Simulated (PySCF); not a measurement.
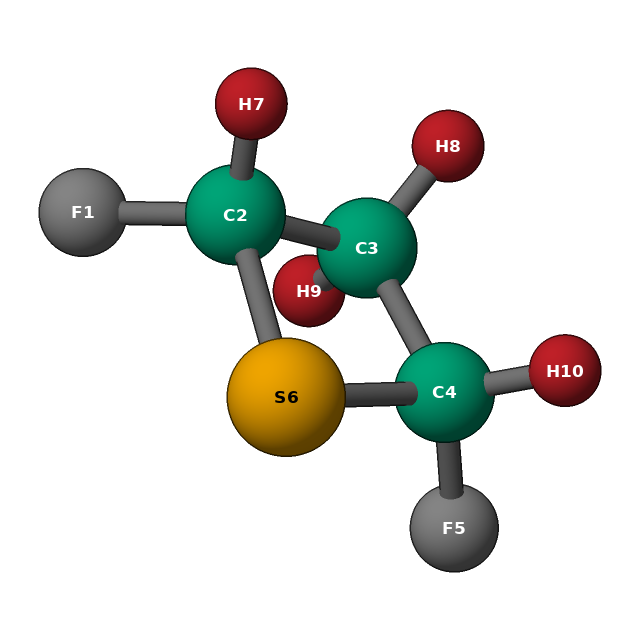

The questions are on isotropic NMR shieldings of the H atoms. The computed structure is the end point of a PBE0-D3(BJ)/def2-SVP optimisation. No frequency run is at hand to confirm it as a minimum. Method: GIAO PBE0/pcSseg-1 NMR shielding, non-relativistic, IEF-PCM dichloromethane (PySCF 2.14.0).

Give the isotropic NMR shieldings of the H atoms atom by atom.

```json
{"atom": "H7", "σ (ppm)": "25.57"}
{"atom": "H8", "σ (ppm)": "27.53"}
{"atom": "H9", "σ (ppm)": "27.91"}
{"atom": "H10", "σ (ppm)": "25.57"}
```

Timing: the PBE0/pcSseg-1 NMR shielding run behind this (10 atoms in its input) took 17 s of wall time on one thread of AMD EPYC, with a peak memory of 0.7 GiB. The host was shared with other jobs, which can slow a run.
